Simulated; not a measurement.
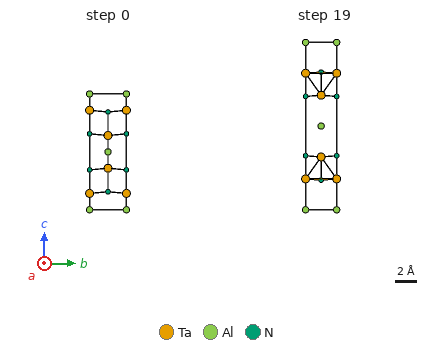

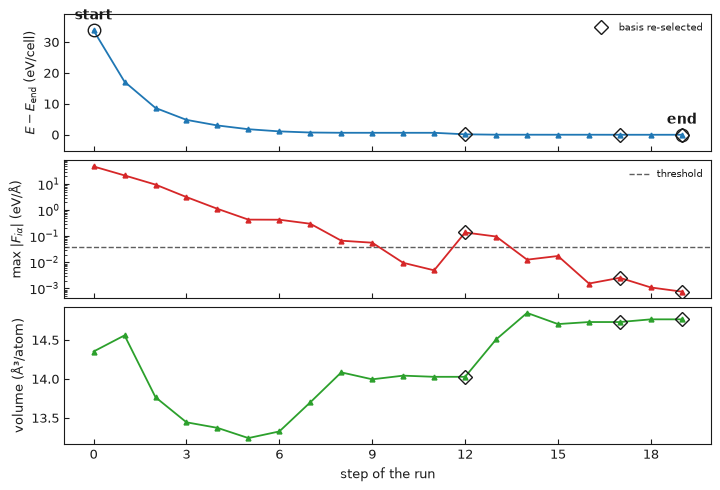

First and last geometry of a relaxation of solid Ta2AlN2 (a generated structure, set up in I4/mmm) (coarse preliminary run), with the history of the run. Style: ball-and-stick. Shown: the conventional cell (2 times the calculation's cell), along the a axis. Lengths and directions refer to the drawn axes.

All numbers below come from DFT PBE, scalar-relativistic, plane waves, PAW. (plane-wave cutoff 420 eV; k-point mesh 6 × 6 × 6; occupations gaussian; smearing width 0.1 eV; no spin polarisation; cell and atoms relaxed; force threshold 0.04 eV/Å; at most 70 steps)

What do the curves and the structures tell?

Answer. It converged. Over 16 accepted moves (19 points after the start) the energy falls by 33.781 eV per cell of the calculation. Largest force component: 48 eV/Å at the start, 0.00075 eV/Å at the end. The pressure goes from 73.33 to 0.02 GPa. The SCF was repeated 3 times at an unchanged geometry on a basis and grid sized afresh for the cell, which shifted the energy by 0.491 eV per cell of the calculation at most. The largest moves relative to the cell, 0.70 Å, are those of Ta atoms. Largest moves by element: Ta 0.70 Å, N 0.35 Å. Al stays in place. The volume changes by +2.9 %, with a = b 3.574 → 3.016 Å (−15.6 %), c 11.237 → 16.237 Å (+44.5 %). Near-neighbour distances that change, for instance: Ta–Ta 3.171 → 5.989 Å, Al–Ta 1.586 → 2.994 Å, Ta–Ta 3.574 → 3.016 Å, Ta–Ta 3.518 → 3.014 Å. Near contacts open: Al–Ta (1.59 → 2.99 Å). Among the angles between lasting bonds that change: N–Ta–N 86.3° → 93.1°, Ta–N–Ta 93.7° → 86.9°. The space group stays I4/mmm (No. 139).

```csv
step,"E − E(0), meV/atom","largest force component, eV/Å","pressure, GPa","volume, Å³/atom",note
0,0.00,48.0256,73.33,14.352,
1,-3322.65,21.7503,27.08,14.559,
2,-5020.13,9.6623,17.28,13.766,
3,-5791.47,3.2103,12.05,13.444,
4,-6153.74,1.1372,7.39,13.373,
5,-6396.70,0.4369,7.70,13.242,
6,-6537.27,0.4335,6.80,13.327,
7,-6610.63,0.3035,2.71,13.701,
8,-6628.03,0.0679,-0.82,14.085,
9,-6628.83,0.0568,0.64,13.996,
10,-6628.80,0.0096,-0.32,14.043,
11,-6628.86,0.0049,0.01,14.028,
12,-6727.04,0.1401,5.07,14.028,"same geometry, new basis"
13,-6751.53,0.0982,1.49,14.507,
14,-6753.33,0.0127,-0.69,14.847,
15,-6753.99,0.0175,0.21,14.704,
16,-6753.98,0.0015,0.00,14.730,
17,-6756.16,0.0026,0.20,14.730,"same geometry, new basis"
18,-6756.14,0.0011,0.02,14.765,
19,-6756.20,0.0008,0.02,14.765,"same geometry, new basis"
```

Run time: the PBE cell relaxation behind this (5 atoms in its input) took 61 s (wall time) on one thread of Intel Xeon at 2.7 GHz, with a peak memory of 0.41 GiB. Launch command: `dft run input.yaml --threads 1 --pin off --max-ram 2560MiB --backend cpu --events-out ev --progress --plain --runs-dir out`. The host was shared, so the time is rough. The program was a development build.
